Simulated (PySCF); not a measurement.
# C₇H₆BF₂+: a tour of settings, part 2 of 2

PySCF 2.14.0. Atoms count from 0.

### Step 4. Excited states and response: LDA/def2-SVPD in methanol

Job settings and geometry (Å):

```
{"job": {"kind": "uv", "xc": "LDA", "basis": "def2-SVPD", "solvent": "methanol", "nstates": 25, "ntriplets": 0, "tda": false, "grid": 1}, "charge": 1, "multiplicity": 1}
C      2.432582    -0.978077     0.158664
C      1.269790    -0.268436     0.075502
C      1.284669     1.168642     0.021864
C      0.107640     1.864000    -0.066187
C     -1.111025     1.177063    -0.102037
C     -1.180350    -0.232657    -0.051722
B     -2.582812    -0.979455    -0.095320
F     -3.699667    -0.315940    -0.175371
F     -2.646450    -2.280438    -0.051282
C     -0.000209    -0.940671     0.036414
H      2.434773    -2.058408     0.196908
H      3.394528    -0.485176     0.188211
H      2.235130     1.681486     0.052463
H      0.111308     2.942918    -0.107906
H     -2.035792     1.734979    -0.169430
H     -0.021713    -2.020885     0.077820
```

Method: TDDFT LDA/def2-SVPD, vertical, IEF-PCM methanol (non-equilibrium linear response), core orbitals frozen in the response.

Standard output:

```text
final grid: 66872 points
cycle   1  E = -490.3817074175  dE =  1.333e+00  |g| = 5.650e-01  |ddm| = 2.268e+01
cycle   2  E = -490.2440641795  dE =  1.376e-01  |g| = 1.044e+00  |ddm| = 4.051e+00
cycle   3  E = -490.4382595584  dE = -1.942e-01  |g| = 1.388e-01  |ddm| = 1.992e+00
cycle   4  E = -490.4417438360  dE = -3.484e-03  |g| = 8.673e-02  |ddm| = 5.537e-01
cycle   5  E = -490.4439510775  dE = -2.207e-03  |g| = 2.570e-02  |ddm| = 2.228e-01
cycle   6  E = -490.4441201094  dE = -1.690e-04  |g| = 7.823e-03  |ddm| = 1.059e-01
cycle   7  E = -490.4441344808  dE = -1.437e-05  |g| = 3.099e-03  |ddm| = 3.047e-02
cycle   8  E = -490.4441372017  dE = -2.721e-06  |g| = 8.545e-04  |ddm| = 1.128e-02
cycle   9  E = -490.4441373727  dE = -1.710e-07  |g| = 3.219e-04  |ddm| = 2.464e-03
cycle  10  E = -490.4441374009  dE = -2.824e-08  |g| = 3.788e-05  |ddm| = 1.077e-03
cycle  11  E = -490.4441374008  dE =  9.447e-11  |g| = 4.369e-05  |ddm| = 3.670e-04
cycle  12  E = -490.4441374013  dE = -4.515e-10  |g| = 8.159e-06  |ddm| = 1.492e-04
converged SCF energy = -490.4441374013

Static polarisability (au): isotropic 129.474, principal 65.882 134.199 188.342

Singlet excitations
state   eV       nm        f      main configurations
  1   2.8828    430.1   0.02206   H->L 0.98
  2   3.3164    373.9   0.00000   H-2->L 1.00
  3   4.0834    303.6   0.00012   H-3->L 1.00
  4   4.4328    279.7   0.24640   H-1->L 0.81, H->L+1 0.10
  5   4.8650    254.8   0.00000   H-4->L 0.98
  6   4.9661    249.7   0.00019   H-5->L 0.97
  7   5.3840    230.3   0.00004   H-6->L 0.98
  8   5.4544    227.3   0.32582   H->L+1 0.43, H-7->L 0.20, H-1->L+1 0.16
  9   5.4877    225.9   0.00466   H-8->L 0.98
 10   5.8482    212.0   0.00101   H-2->L+1 0.54, H-9->L 0.45
 11   5.9360    208.9   0.00617   H-9->L 0.53, H-2->L+1 0.43
 12   5.9385    208.8   0.07840   H-7->L 0.40, H-1->L+1 0.29, H->L+2 0.16
 13   6.1518    201.5   0.33681   H-1->L+1 0.38, H->L+1 0.36, H-7->L 0.16
 14   6.4887    191.1   0.00029   H-3->L+1 0.96
 15   6.6518    186.4   0.00119   H-10->L 0.97
 16   6.9107    179.4   0.00116   H-2->L+2 0.94
 17   6.9357    178.8   0.21469   H->L+2 0.48, H-12->L 0.32, H-1->L+1 0.09
 18   7.0408    176.1   0.00001   H-11->L 0.94
 19   7.0975    174.7   0.14327   H-12->L 0.66, H->L+2 0.22
 20   7.3045    169.7   0.00001   H-4->L+1 0.99
 21   7.4188    167.1   0.00000   H-5->L+1 0.91
 22   7.4604    166.2   0.00005   H-13->L 0.90
 23   7.6741    161.6   0.00363   H-3->L+2 0.59, H-6->L+1 0.40
 24   7.6915    161.2   0.00122   H-6->L+1 0.58, H-3->L+2 0.39
 25   7.7271    160.5   0.08861   H-1->L+2 0.67, H->L+3 0.16
```

It took 23 s on 1 thread of Arm Neoverse V1, shared host; peak memory 1 GiB.

Key values: HOMO -8.27 eV, LUMO -5.89 eV; lowest singlet 2.88 eV.

### Step 5. NMR shieldings: PBE0/MINI

The job, as its differences from that of step 4:

```diff
@@ -1,2 +1,2 @@
-{"job": {"kind": "uv", "xc": "LDA", "basis": "def2-SVPD", "solvent": "methanol", "nstates": 25, "ntriplets": 0, "tda": false, "grid": 1}, "charge": 1, "multiplicity": 1}
+{"job": {"kind": "nmr", "xc": "PBE0", "basis": "MINI", "pop": true}, "charge": 1, "multiplicity": 1}
 C      2.432582    -0.978077     0.158664
```

Level: GIAO PBE0/MINI NMR shielding, non-relativistic, gas phase.

Standard output:

```text
coarse grid: 14584 points
cycle   1  E = -490.2848661188  dE =  2.322e+00  |g| = 4.593e-01  |ddm| = 6.589e+00
cycle   2  E = -488.6620482634  dE =  1.623e+00  |g| = 1.454e+00  |ddm| = 3.399e+00
cycle   3  E = -490.3435186032  dE = -1.681e+00  |g| = 2.512e-01  |ddm| = 3.230e+00
cycle   4  E = -490.3685918613  dE = -2.507e-02  |g| = 1.470e-01  |ddm| = 3.794e-01
cycle   5  E = -490.3729647978  dE = -4.373e-03  |g| = 1.062e-01  |ddm| = 2.166e-01
cycle   6  E = -490.3782042230  dE = -5.239e-03  |g| = 3.564e-02  |ddm| = 1.745e-01
cycle   7  E = -490.3787490315  dE = -5.448e-04  |g| = 1.327e-02  |ddm| = 6.677e-02
cycle   8  E = -490.3788259248  dE = -7.689e-05  |g| = 3.263e-03  |ddm| = 2.659e-02
cycle   9  E = -490.3788308379  dE = -4.913e-06  |g| = 1.238e-03  |ddm| = 8.061e-03
final grid: 145104 points
cycle  10  E = -490.4252958508  dE = -1.896e-05  |g| = 3.456e-03  |ddm| = 2.273e-02
cycle  11  E = -490.4252963004  dE = -4.495e-07  |g| = 3.382e-03  |ddm| = 1.259e-02
cycle  12  E = -490.4253000182  dE = -3.718e-06  |g| = 1.038e-03  |ddm| = 6.862e-03
cycle  13  E = -490.4253004218  dE = -4.036e-07  |g| = 1.840e-04  |ddm| = 1.865e-03
cycle  14  E = -490.4253004345  dE = -1.269e-08  |g| = 4.341e-05  |ddm| = 3.537e-04
cycle  15  E = -490.4253004351  dE = -6.065e-10  |g| = 1.836e-05  |ddm| = 9.126e-05
converged SCF energy = -490.4253004351

GIAO shielding tensors (ppm)
atom      isotropic    diamagn.    paramagn.     s11        s22        s33       span
  0 C       42.568     245.349    -202.781    -35.937    -19.975    183.615    219.552
  1 C      107.507     236.840    -129.333     30.018     67.335    225.167    195.148
  2 C       90.485     241.258    -150.773     16.278     49.439    205.739    189.461
  3 C      105.945     241.672    -135.727     36.187     64.832    216.817    180.630
  4 C       77.843     240.613    -162.770      1.184     17.564    214.782    213.597
  5 C      109.389     235.769    -126.380     38.173     63.320    226.674    188.501
  6 B      141.553     191.127     -49.573    133.377    135.397    155.886     22.509
  7 F      268.647     459.441    -190.794     74.109    176.661    555.171    481.062
  8 F      271.105     459.316    -188.210     77.922    178.505    556.888    478.966
  9 C       85.247     240.768    -155.521      7.953     46.069    201.720    193.767
 10 H       19.261      24.897      -5.635     14.645     19.458     23.681      9.036
 11 H       19.278      26.066      -6.788     14.913     19.518     23.402      8.489
 12 H       20.469      27.897      -7.428     16.929     21.198     23.281      6.353
 13 H       20.573      27.035      -6.461     16.310     22.419     22.992      6.682
 14 H       19.712      27.083      -7.371     15.825     18.956     24.356      8.531
 15 H       20.370      26.761      -6.391     16.132     19.752     25.224      9.092
```

It took 7.4 s on 1 thread of Arm Neoverse V1, shared host; peak memory 0.49 GiB.

This run: δ C0 184.2, C4 148.9, C9 141.5, C2 136.2, H10 11.45, H14 11.01 ppm (means over like atoms).

### Step 6. TDDFT and polarisability: PBE0/6-31G* in dimethylsulfoxide

The job, as its differences from that of step 5:

```diff
@@ -1,2 +1,2 @@
-{"job": {"kind": "nmr", "xc": "PBE0", "basis": "MINI", "pop": true}, "charge": 1, "multiplicity": 1}
+{"job": {"kind": "uv", "xc": "PBE0", "basis": "6-31G*", "solvent": "dimethylsulfoxide", "nstates": 6, "ntriplets": 0, "tda": false}, "charge": 1, "multiplicity": 1}
 C      2.432582    -0.978077     0.158664
```

Method: TDDFT PBE0/6-31G*, vertical, IEF-PCM dimethylsulfoxide (non-equilibrium linear response), core orbitals frozen in the response.

Standard output:

```text
coarse grid: 14584 points
cycle   1  E = -494.2378704514  dE =  1.761e+00  |g| = 6.236e-01  |ddm| = 4.138e+00
cycle   2  E = -494.1965696712  dE =  4.130e-02  |g| = 8.268e-01  |ddm| = 1.043e+00
cycle   3  E = -494.3064075900  dE = -1.098e-01  |g| = 3.894e-02  |ddm| = 5.571e-01
cycle   4  E = -494.3065318364  dE = -1.242e-04  |g| = 3.179e-02  |ddm| = 6.441e-02
cycle   5  E = -494.3067903524  dE = -2.585e-04  |g| = 3.882e-03  |ddm| = 2.938e-02
cycle   6  E = -494.3067936831  dE = -3.331e-06  |g| = 1.889e-03  |ddm| = 5.334e-03
final grid: 145104 points
cycle   7  E = -494.2495373942  dE = -5.647e-05  |g| = 6.091e-03  |ddm| = 3.181e-02
cycle   8  E = -494.2495397913  dE = -2.397e-06  |g| = 5.533e-03  |ddm| = 1.169e-02
cycle   9  E = -494.2495480131  dE = -8.222e-06  |g| = 1.099e-03  |ddm| = 5.785e-03
cycle  10  E = -494.2495483325  dE = -3.195e-07  |g| = 2.577e-04  |ddm| = 1.241e-03
cycle  11  E = -494.2495483498  dE = -1.722e-08  |g| = 7.216e-05  |ddm| = 2.911e-04
cycle  12  E = -494.2495483507  dE = -9.265e-10  |g| = 2.950e-05  |ddm| = 7.807e-05
converged SCF energy = -494.2495483507

Static polarisability (au): isotropic 108.639, principal 35.665 116.166 174.087

Singlet excitations
state   eV       nm        f      main configurations
  1   3.2733    378.8   0.03908   H->L 0.99
  2   4.2846    289.4   0.00001   H-2->L 0.98
  3   4.7094    263.3   0.43372   H-1->L 0.95
  4   5.0695    244.6   0.00022   H-3->L 0.98
  5   6.0962    203.4   0.31246   H->L+1 0.63, H-4->L 0.23
  6   6.1435    201.8   0.00039   H-6->L 0.52, H-8->L 0.24, H-5->L 0.21
```

Run time: 29 s. Hardware: 1 thread of Arm Neoverse V1, shared host; peak memory 0.9 GiB.

In short: HOMO -8.76 eV, LUMO -4.55 eV; lowest singlet 3.27 eV.

### Step 7. Run by run: NMR shifts

Shifts (ppm) of some atoms, chosen among heavy atoms and hydrogens apart, means over like atoms, with basis size and wall time:

```csv
run,C0,C4,C9,C2,H10,H13,F7,functions,time
PBE0/pcSseg-1,214.1,183.6,173.8,166.9,9.69,8.75,-81.0,200,47 s
PBE0/MINI,184.2,148.9,141.5,136.2,11.45,10.15,-30.9,56,7.4 s
```

### Step 8. Comparing the runs: electronic excitations

Excitations and ground-state properties, with basis size and wall time:

```csv
run,lowest singlet (eV),brightest (eV),f,gap (eV),α (Å³),functions,time
HSE06/def2-SVPD,3.34,7.08,0.692,3.30,13.38,254,2.7 min
LDA/def2-SVPD in methanol,2.88,6.15,0.337,2.38,19.19,254,23 s
PBE0/6-31G* in dimethylsulfoxide,3.27,4.71,0.434,4.20,16.10,152,29 s
```

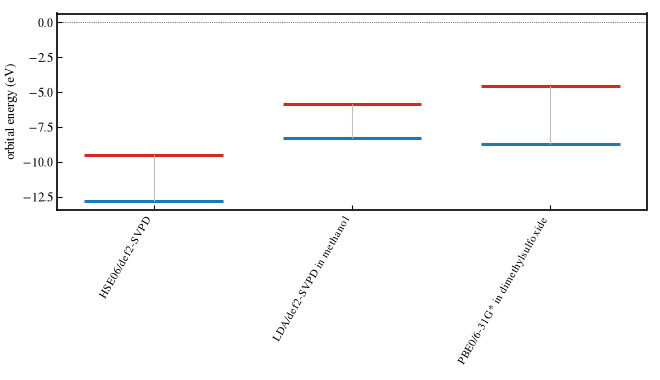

HOMO (blue) and LUMO (red) run by run.

### Step 9. Outcome

This closing draws on all 2 parts.

| quantity | value |
| --- | --- |
| ¹³C shifts against TMS (PBE0/pcSseg-1) | 214.1, 183.6, 173.8, 166.9, 147.5, 141.7, 141.5 ppm |
| ¹H shifts against TMS (PBE0/pcSseg-1, means over atoms taken as alike) | 9.90, 9.69, 9.44, 9.06, 8.75 ppm |
| ¹¹B shifts against BF3·OEt2 (PBE0/pcSseg-1) | 21.4 ppm |
| ¹⁹F shifts against CFCl3 (PBE0/pcSseg-1, means over atoms taken as alike) | -81.0 ppm |
| lowest singlet (HSE06/def2-SVPD) | 3.34 eV (372 nm), f = 0.039 |
| brightest single state of those computed | state 13, 7.08 eV, f = 0.692 |
| lowest triplet | 2.14 eV |
| range of the shift of F7 | -81.0 to -30.9 ppm |
| range of the lowest singlet | 2.88 to 3.34 eV |
| property runs in this session | 5, of which 0 failed and 1 gave unsound results |

In words: Single values in the summary come from the first run of each kind that ended normally (PBE0/pcSseg-1; HSE06/def2-SVPD), which need not be the best level. The most deshielded carbon is C0 (carbocation centre), at 214.1 ppm: the empty p orbital gives low-energy magnetic excitations and strong deshielding. At PBE0/pcSseg-1: The largest span, 316 ppm, is at F7, F8, where the paramagnetic term is -214 ppm. The lowest singlet, at 3.34 eV, is HOMO→LUMO 0.96 and is weak; of the 25 states computed, the strongest absorption comes from state 13 at 7.08 eV. The lowest triplet lies 1.20 eV below the lowest singlet. Across the 2 runs the shift of F7 (with its like atoms) moves most, between -81.0 (PBE0/pcSseg-1) and -30.9 ppm (PBE0/MINI). A minimal basis is unusable for shieldings, so that end is no result. The lowest singlet runs from 2.88 eV (LDA/def2-SVPD in methanol) to 3.34 eV (HSE06/def2-SVPD), while the orbital gap spans 2.38 to 4.20 eV. The lowest state need not be the same one in every run. The runs solved for a few states only, so the brightest column depends on that window.
